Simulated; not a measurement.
**SiH3I (SiIH3): the energy, rung by rung**

SiH3I: 5 atoms, total charge 0, spin state singlet. SMILES: `[H][Si]([H])([H])I`. The shape is that of a GFN2-xTB optimisation.

| atom | x (Å) | y (Å) | z (Å) |
| --- | --- | --- | --- |
| Si | -0.0011 | 0.0027 | -0.2523 |
| I | 0.0128 | -0.0213 | 2.2096 |
| H | 1.3926 | 0.0112 | -0.6615 |
| H | -0.7063 | 1.2129 | -0.6371 |
| H | -0.6981 | -1.2055 | -0.6587 |

Quantity: the energy change with the Si1–H5 bond stretched from 1.453 to 2.179 Å, in eV. The values are calculated.

| level | kind | program | value (eV) | less FCI/STO-3G | CPU time (all runs) |
| --- | --- | --- | --- | --- | --- |
| SVWN5/STO-3G (restricted) | LDA | unnamed code | 2.83 | +0.09 | 2.8 s |
| B3LYP/STO-3G (restricted) | global hybrid | unnamed code | 2.94 | +0.20 | 4.3 s |
| CAM-B3LYP/STO-3G (restricted) | range-separated hybrid | unnamed code | 3.17 | +0.43 | 4.7 s |
| wB97X/STO-3G (restricted) | range-separated hybrid | unnamed code | 3.25 | +0.51 | 17 s |
| MP2/STO-3G (restricted) | perturbation theory | unnamed code | 3.25 | +0.51 | 1 s |
| BCCD(T)/STO-3G (restricted) | coupled cluster or CI | unnamed code | 2.75 | +0.01 | 1.2 s |
| CCSDT(Q)/STO-3G (restricted) | coupled cluster or CI | unnamed code | 2.74 | 0.00 | 1.9 s |
| FCI/STO-3G | exact in the basis | unnamed code | 2.74 | 0.00 | 23 s |

FCI/STO-3G is exact within its basis and frozen core, so for wave-function methods in that basis the difference is their error; functionals converge differently with the basis, so for them it is only a difference. All-electron rows without a relativistic Hamiltonian named are non-relativistic. The first shape isn't each level's own minimum. The values span 2.74 to 3.25 eV. All rows use very small basis sets, so none should be taken for the real molecule's value. In the correlated wave-function rows the outer d shell of I is correlated, in sets not made for it. In so small a basis fixed costs decide the times, and correlated methods can beat functionals. CPU times are rough (shared hosts).

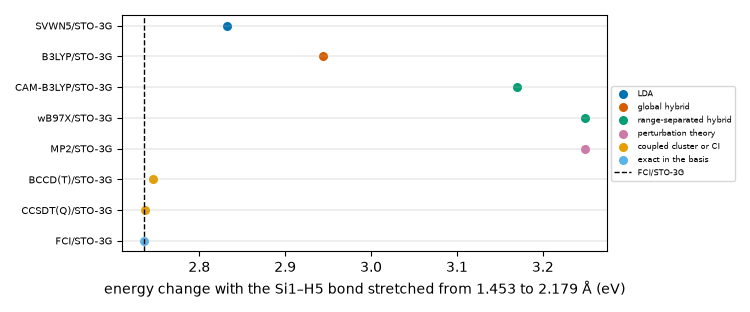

The values of the table, level by level.

Hardware used for the timed runs behind this: one thread of Arm Neoverse V1. The machines were shared with other jobs. The program was a development build.
